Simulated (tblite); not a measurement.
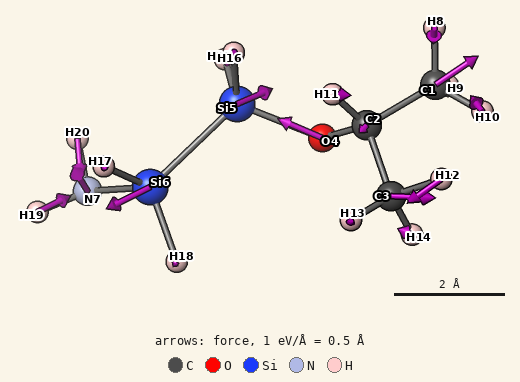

Starting geometry of C3H13NOSi2 with the computed forces as purple arrows. The picture is a ball-and-stick view, seen from a free direction.

The calculation used GFN2-xTB geometry optimisation, gas phase in tblite. 

**Is this structure relaxed? If not, where do the atoms go?**

It isn't relaxed: the largest force vector, on Si6, is 2.03 eV/Å. The final displacements have little in common with the starting forces (cosine between the two patterns 0.20). Over 153 geometry steps the energy falls by 106.0 kJ/mol. The atom that moves furthest after the best rigid fit is H8 (1.39 Å). Largest moves by element: H 1.39 Å, O 1.05 Å, N 0.65 Å, C 0.50 Å, Si 0.32 Å. Among the contacts that change: Si6–N7 1.808 → 1.727 Å, Si5–Si6 2.217 → 2.282 Å, O4–Si5 1.682 → 1.619 Å, C3–H12 1.139 → 1.087 Å. Among the angles between lasting bonds that change: C2–O4–Si5 115.3° → 130.4°, O4–Si5–Si6 114.8° → 100.6°, Si6–N7–H19 107.5° → 118.6°. Among other motions, groups turn about Si5–Si6 by about 65°, C2–O4 by about 65°, O4–Si5 by about 60°.

The GFN2-xTB geometry optimisation behind this (20 atoms in its input) took 1.3 s of wall time on one thread of Arm Neoverse V1, with a peak memory of 0.18 GiB. The host was shared with other jobs.
